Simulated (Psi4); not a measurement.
Polarizability calculation, with input and output: CH2NOSn

System: CH2NOSn, multiplicity 2.
Method: B3LYP/def2-TZVP, UKS, core potentials def2 (Psi4 1.11).

The geometry comes from this level: PBE0-D4/def2-TZVP.

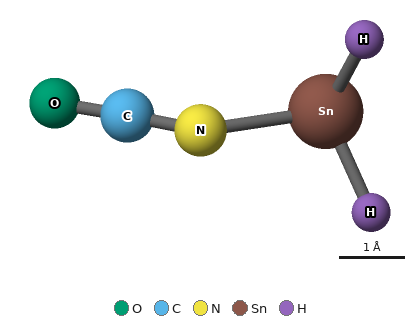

Figure 1. The structure as given in the input (ball-and-stick view, seen at a tilt). Sticks mark near contacts.

Input (job.py):
```python
import psi4

psi4.set_memory('1600 MB')
psi4.set_num_threads(1)
psi4.core.set_output_file('run.log', False)

m = psi4.geometry("""
0 2
O      2.96743693    -4.02473870     2.31944985
C      2.02087312    -2.27012799     1.36948452
N      1.15008732    -0.41063749     0.40761393
Sn    -2.01917236     0.99475183    -1.22756609
H     -0.89686402     2.45494321    -3.90625287
H     -3.14280352     3.13505564     0.94977635
units bohr
symmetry c1
""")

psi4.set_options({
    'basis': 'def2-TZVP',
    'reference': 'uks',
    'puream': True,
    'scf_type': 'df',
    'dft_radial_points': 150,
    'dft_spherical_points': 974,
    'maxiter': 100,
})

e_tot, wfn = psi4.properties('b3lyp', properties=['dipole_polarizabilities'], return_wfn=True)
print(f'b3lyp energy: {e_tot:.10f} Eh')
```

Launched with:
```bash
python job.py
```

The program's output:
```
=> Loading Basis Set <=

    Name: DEF2-TZVP
    Role: ORBITAL
    Keyword: BASIS

    !!!  WARNING: ECP capability is in beta. Please check occupations closely.  !!!

         ---------------------------------------------------------
                                   SCF
                              UKS Reference
                        1 Threads,   1525 MiB Core
         ---------------------------------------------------------

  ==> Geometry <==

    Molecular point group: c1
    Full point group: C1

    Geometry (in Bohr), charge = 0, multiplicity = 2:

       Center              X                  Y                   Z               Mass
    ------------   -----------------  -----------------  -----------------  -----------------
         O            3.933514116730    -4.192749310177     2.874163922310    15.994914619570
         C            2.986950306730    -2.438138600177     1.924198592310    12.000000000000
         N            2.116164506730    -0.578648100177     0.962328002310    14.003074004430
         SN          -1.053095173270     0.826741219823    -0.672852017690   119.902201630000
         H            0.069213166730     2.286932599823    -3.351538797690     1.007825032230
         H           -2.176726333270     2.967045029823     1.504490422310     1.007825032230

  Running in c1 symmetry.

  Rotational constants: A =      1.63994  B =      0.04844  C =      0.04809 [cm^-1]
  Rotational constants: A =  49164.04167  B =   1452.15216  C =   1441.57988 [MHz]
  Nuclear repulsion =  157.383907045319376

  Charge       = 0
  Multiplicity = 2
  Electrons    = 45
  Nalpha       = 23
  Nbeta        = 22

  ==> Algorithm <==

  SCF Algorithm Type is DF.
  DIIS enabled.
  MOM disabled.
  Fractional occupation disabled.
  Guess Type is SAD.
  Energy threshold   = 1.00e-06
  Density threshold  = 1.00e-06
  Integral threshold = 1.00e-12

  ==> Primary Basis <==

  Basis Set: DEF2-TZVP
    Blend: DEF2-TZVP
    Number of shells: 57
    Number of basis functions: 155
    Number of Cartesian functions: 179
    Spherical Harmonics?: true
    Max angular momentum: 3

  Core potential: DEF2-TZVP
    Number of shells: 4
    Number of ECP primitives: 18
    Number of ECP core electrons: 28
    Max angular momentum: 3

  ==> DFT Potential <==

   => LibXC <=

    Version 7.1.2

   => Composite Functional: B3LYP <=

    B3LYP Hyb-GGA Exchange-Correlation Functional

    Deriv               =              1
    GGA                 =           TRUE
    Meta                =          FALSE

    Exchange Hybrid     =           TRUE
    MP2 Hybrid          =          FALSE

   => Exchange Functionals <=

    0.0800   Slater exchange
    0.7200         Becke 88

   => Exact (HF) Exchange <=

    0.2000               HF

   => Correlation Functionals <=

    0.1900   Vosko, Wilk & Nusair (VWN5_RPA)
    0.8100   Lee, Yang & Parr

   => LibXC Density Thresholds  <==

    XC_HYB_GGA_XC_B3LYP:  1.00E-15

   => Molecular Quadrature <=

    Radial Scheme          =       TREUTLER
    Pruning Scheme         =           NONE
    Nuclear Scheme         =       TREUTLER

    Blocking Scheme        =         OCTREE
    BS radius alpha        =              1
    Pruning alpha          =              1
    Radial Points          =            150
    Spherical Points       =            974
    Total Points           =         837220
    Total Blocks           =           5680
    Max Points             =            256
    Max Functions          =            146
    Weights Tolerance      =       1.00E-15

   => Loading Basis Set <=

    Name: (DEF2-TZVP AUX)
    Role: JKFIT
    Keyword: DF_BASIS_SCF

  ==> Integral Setup <==

  DFHelper Memory: AOs need 0.090 GiB; user supplied 0.090 GiB.
  SCF_SUBTYPE=INCORE selected. In-core MEM_DF algorithm will be used.
  Using in-core AOs.

  ==> MemDFJK: Density-Fitted J/K Matrices <==

    J tasked:                   Yes
    K tasked:                   Yes
    wK tasked:                   No
    Memory [MiB]:                91
    Algorithm:                 Core
    Schwarz Cutoff:           1E-12
    Mask sparsity (%):       5.4776
    Fitting Condition:        1E-10

   => Auxiliary Basis Set <=

  Basis Set: (DEF2-TZVP AUX)
    Blend: DEF2-UNIVERSAL-JKFIT
    Number of shells: 133
    Number of basis functions: 483
    Number of Cartesian functions: 624
    Spherical Harmonics?: true
    Max angular momentum: 5

  Cached 33.3% of DFT collocation blocks in 0.848 [GiB].

  Minimum eigenvalue in the overlap matrix is 1.8441468416E-04.
  Reciprocal condition number of the overlap matrix is 3.0486702249E-05.
    Using symmetric orthogonalization.

  ==> Pre-Iterations <==

  SCF Guess: Superposition of Atomic Densities via on-the-fly atomic UHF (no occupation information).

 WARNING: Atomic UHF is not converging! Try casting from a smaller basis or call Rob at CCMST.
   -------------------------
    Irrep   Nso     Nmo
   -------------------------
     A        155     155
   -------------------------
    Total     155     155
   -------------------------

  ==> Iterations <==

                           Total Energy        Delta E     RMS |[F,P]|

   @DF-UKS iter SAD:  -382.15488482177085   -3.82155e+02   0.00000e+00
   @DF-UKS iter   1:  -383.25617050714703   -1.10129e+00   6.84200e-03 DIIS/ADIIS
   @DF-UKS iter   2:  -382.26393725196317    9.92233e-01   1.07141e-02 DIIS/ADIIS
   @DF-UKS iter   3:  -383.60763718120279   -1.34370e+00   3.29835e-03 DIIS/ADIIS
   @DF-UKS iter   4:  -383.69437533618054   -8.67382e-02   1.38221e-03 DIIS/ADIIS
   @DF-UKS iter   5:  -383.70692999531343   -1.25547e-02   6.57490e-04 DIIS/ADIIS
   @DF-UKS iter   6:  -383.71057721639914   -3.64722e-03   6.07301e-05 DIIS
   @DF-UKS iter   7:  -383.71061191561614   -3.46992e-05   1.93436e-05 DIIS
   @DF-UKS iter   8:  -383.71061632437511   -4.40876e-06   5.94430e-06 DIIS
   @DF-UKS iter   9:  -383.71061690223178   -5.77857e-07   2.34635e-06 DIIS
   @DF-UKS iter  10:  -383.71061700711653   -1.04885e-07   1.13562e-06 DIIS
   @DF-UKS iter  11:  -383.71061703254333   -2.54268e-08   3.50120e-07 DIIS
  Energy and wave function converged.

  ==> Post-Iterations <==

   Electrons on quadrature grid:
      Nalpha   =   23.0000000055 ; deviation = 5.522e-09
      Nbeta    =   22.0000000044 ; deviation = 4.372e-09
      Ntotal   =   45.0000000099 ; deviation = 9.894e-09

   @Spin Contamination Metric:   1.991631527E-03
   @S^2 Expected:                7.500000000E-01
   @S^2 Observed:                7.519916315E-01
   @S   Expected:                5.000000000E-01
   @S   Observed:                5.000000000E-01

    Orbital Energies [Eh]
    ---------------------

    Alpha Occupied:

       1A    -19.164857     2A    -14.328520     3A    -10.296346
       4A     -5.126883     5A     -3.469716     6A     -3.466855
       7A     -3.463846     8A     -1.101583     9A     -1.057405
      10A     -1.050876    11A     -1.050572    12A     -1.046691
      13A     -1.046622    14A     -0.922827    15A     -0.576464
      16A     -0.504491    17A     -0.461392    18A     -0.459058
      19A     -0.432546    20A     -0.362972    21A     -0.322620
      22A     -0.296956    23A     -0.236006

    Alpha Virtual:

      24A     -0.035187    25A      0.001594    26A      0.012979
      27A      0.038208    28A      0.057455    29A      0.076632
      30A      0.085691    31A      0.089614    32A      0.107685
      33A      0.159947    34A      0.168526    35A      0.176690
      36A      0.193300    37A      0.221080    38A      0.250827
      39A      0.287739    40A      0.294115    41A      0.318850
      42A      0.354463    43A      0.376917    44A      0.380247
      45A      0.440001    46A      0.454586    47A      0.483409
      48A      0.550594    49A      0.568889    50A      0.588894
      51A      0.591394    52A      0.624795    53A      0.650134
      54A      0.668903    55A      0.672287    56A      0.687160
      57A      0.690166    58A      0.727095    59A      0.768024
      60A      0.836850    61A      0.852251    62A      0.874696
      63A      0.920256    64A      0.963862    65A      0.972457
      66A      1.012584    67A      1.033547    68A      1.058869
      69A      1.075922    70A      1.104072    71A      1.133232
      72A      1.203144    73A      1.277350    74A      1.281446
      75A      1.365675    76A      1.410641    77A      1.462763
      78A      1.480393    79A      1.582543    80A      1.592600
      81A      1.607933    82A      1.673042    83A      1.685212
      84A      1.695327    85A      1.707819    86A      1.729723
      87A      1.828820    88A      1.992703    89A      1.995984
      90A      2.038070    91A      2.121791    92A      2.147326
      93A      2.210699    94A      2.269916    95A      2.288969
      96A      2.323150    97A      2.327951    98A      2.363741
      99A      2.376185   100A      2.437974   101A      2.438839
     102A      2.503606   103A      2.613100   104A      2.614226
     105A      2.620825   106A      2.692522   107A      2.720750
     108A      2.833072   109A      2.859859   110A      2.886442
     111A      2.893011   112A      2.912008   113A      2.924438
     114A      3.026167   115A      3.130788   116A      3.188803
     117A      3.309328   118A      3.507091   119A      3.545706
     120A      3.641972   121A      3.717435   122A      3.939221
     123A      3.947082   124A      4.344011   125A      4.400804
     126A      4.428705   127A      4.608001   128A      4.625562
     129A      4.666887   130A      5.010377   131A      5.065220
     132A      5.131764   133A      5.131782   134A      5.387572
     135A      5.479387   136A      5.500848   137A      5.637914
     138A      5.641132   139A      5.788241   140A      6.289307
     141A      6.290836   142A      6.555824   143A      6.581199
     144A      6.839353   145A      6.841593   146A      7.099644
     147A      7.242295   148A     23.796008   149A     32.311994
     150A     36.269570   151A     36.786461   152A     36.852687
     153A     37.039201   154A     44.110188   155A    112.835695

    Beta Occupied:

       1A    -19.163910     2A    -14.327160     3A    -10.296101
       4A     -5.124709     5A     -3.466535     6A     -3.464835
       7A     -3.463176     8A     -1.099965     9A     -1.054667
      10A     -1.047422    11A     -1.046471    12A     -1.044298
      13A     -1.043617    14A     -0.918644    15A     -0.566786
      16A     -0.501926    17A     -0.458379    18A     -0.455522
      19A     -0.421581    20A     -0.349162    21A     -0.310404
      22A     -0.293436

    Beta Virtual:

      23A     -0.151939    24A     -0.027415    25A      0.009753
      26A      0.026753    27A      0.041592    28A      0.058194
      29A      0.079510    30A      0.093118    31A      0.096389
      32A      0.116484    33A      0.166680    34A      0.172909
      35A      0.188870    36A      0.202068    37A      0.227893
      38A      0.252887    39A      0.294164    40A      0.299610
      41A      0.325633    42A      0.361064    43A      0.382746
      44A      0.384741    45A      0.443050    46A      0.457555
      47A      0.485957    48A      0.553399    49A      0.573038
      50A      0.591697    51A      0.593563    52A      0.626987
      53A      0.667214    54A      0.677745    55A      0.681493
      56A      0.693861    57A      0.702628    58A      0.736725
      59A      0.773931    60A      0.837937    61A      0.860973
      62A      0.885273    63A      0.932996    64A      0.970450
      65A      0.984465    66A      1.017639    67A      1.037477
      68A      1.064436    69A      1.088534    70A      1.114423
      71A      1.146867    72A      1.210090    73A      1.281749
      74A      1.284040    75A      1.366278    76A      1.411592
      77A      1.464689    78A      1.482846    79A      1.584666
      80A      1.595204    81A      1.621862    82A      1.681334
      83A      1.698206    84A      1.706952    85A      1.713421
      86A      1.737878    87A      1.832638    88A      1.993630
      89A      1.998153    90A      2.046724    91A      2.130195
      92A      2.160581    93A      2.220766    94A      2.274551
      95A      2.295993    96A      2.327723    97A      2.332542
      98A      2.370770    99A      2.381027   100A      2.440802
     101A      2.446008   102A      2.506387   103A      2.614805
     104A      2.615448   105A      2.628469   106A      2.700913
     107A      2.732858   108A      2.837654   109A      2.862882
     110A      2.888467   111A      2.896329   112A      2.912786
     113A      2.925215   114A      3.027401   115A      3.131575
     116A      3.192011   117A      3.310479   118A      3.511836
     119A      3.549124   120A      3.642418   121A      3.719867
     122A      3.942646   123A      3.950592   124A      4.346077
     125A      4.403400   126A      4.431052   127A      4.612946
     128A      4.630870   129A      4.667979   130A      5.011082
     131A      5.068518   132A      5.134099   133A      5.134120
     134A      5.388256   135A      5.483443   136A      5.502632
     137A      5.639557   138A      5.642832   139A      5.789644
     140A      6.292626   141A      6.294157   142A      6.556269
     143A      6.583741   144A      6.839879   145A      6.844272
     146A      7.101031   147A      7.243140   148A     23.796388
     149A     32.313431   150A     36.270477   151A     36.789598
     152A     36.852727   153A     37.039945   154A     44.111130
     155A    112.823430

    Final Occupation by Irrep:
              A
    DOCC [    22 ]
    SOCC [     1 ]
    NA   [    23 ]
    NB   [    22 ]

  @DF-UKS Final Energy:  -383.71061703254333

   => Energetics <=

    Nuclear Repulsion Energy =            157.3839070453193756
    One-Electron Energy =                -919.0760781618329247
    Two-Electron Energy =                 410.2139791345555295
    DFT Exchange-Correlation Energy =     -32.2324250505852774
    Empirical Dispersion Energy =           0.0000000000000000
    VV10 Nonlocal Energy =                  0.0000000000000000
    Total Energy =                       -383.7106170325433254

  UHF NO Occupations:
  HONO-2 :   21  A 1.9997293
  HONO-1 :   22  A 1.9995143
  HONO-0 :   23  A 1.0000000
  LUNO+0 :   24  A 0.0004857
  LUNO+1 :   25  A 0.0002707
  LUNO+2 :   26  A 0.0001263
  LUNO+3 :   27  A 0.0000366

Computation Completed

Properties will be evaluated at   0.000000,   0.000000,   0.000000 [a0]

Properties computed using the B3LYP density matrix

 Multipole Moments:

 ------------------------------------------------------------------------------------
     Multipole            Electronic (a.u.)      Nuclear  (a.u.)        Total (a.u.)
 ------------------------------------------------------------------------------------

 L = 1.  Multiply by 2.5417464519 to convert [e a0] to [Debye]
 Dipole X            :        -39.9374413           38.9273593           -1.0100820
 Dipole Y            :         29.3527443          -28.7790783            0.5736660
 Dipole Z            :        -25.2151465           24.6250062           -0.5901403
 Magnitude           :                                                    1.3029289

 ------------------------------------------------------------------------------------

         ---------------------------------------------------------
                       CPSCF Linear Response Solver
         ---------------------------------------------------------

   ==> Requested Responses <==

    Dipole polarizabilities

   ==> Coupled-Perturbed UKS Solver <==

    Maxiter             =         100
    Convergence         =   1.000E-06
    Number of equations =           6
   -----------------------------------------------------
     Iter   Residual RMS      Max RMS  Remain  Time [s]
   -----------------------------------------------------
    Guess      2.979e+00    3.182e+00       3        15
        1      1.416e+00    1.633e+00       3        30
        2      5.842e-01    6.061e-01       3        44
        3      1.827e-01    2.178e-01       3        59
        4      6.711e-02    8.506e-02       3        73
        5      2.827e-02    3.757e-02       3        87
        6      1.262e-02    1.470e-02       3       100
        7      4.737e-03    5.303e-03       3       116
        8      1.512e-03    1.739e-03       3       130
        9      5.705e-04    6.243e-04       3       145
       10      1.737e-04    2.114e-04       3       160
       11      4.655e-05    5.966e-05       3       176
       12      1.570e-05    1.866e-05       3       191
       13      5.530e-06    6.724e-06       3       206
       14      2.126e-06    2.814e-06       3       219
       15      6.235e-07    7.792e-07       0       231
   -----------------------------------------------------

    Solver has converged.

   ==> Response Properties <==

    => Dipole polarizabilities <=

              X          Y          Z
    ----- ---------- ---------- ----------
      X     61.71998  -19.48100    8.79271
      Y    -19.48101   65.85362  -13.18986
      Z      8.79271  -13.18986   59.73604

	total time  =        279 seconds =       4.65 minutes
```

Standard output:
```
b3lyp energy: -383.7106170325 Eh
```

Key numbers:

| quantity | value |
| --- | --- |
| outcome | converged |
| total energy | −383.710617 hartree |
| basis functions | 155 |
| ⟨S²⟩ | 0.752 |
| dipole moment | 3.31 D |
| hardware | 1 thread of AMD EPYC (Zen 5), 16 GiB of memory available, shared host |
| wall time | 4.7 min |
| peak memory | 1.2 GiB |
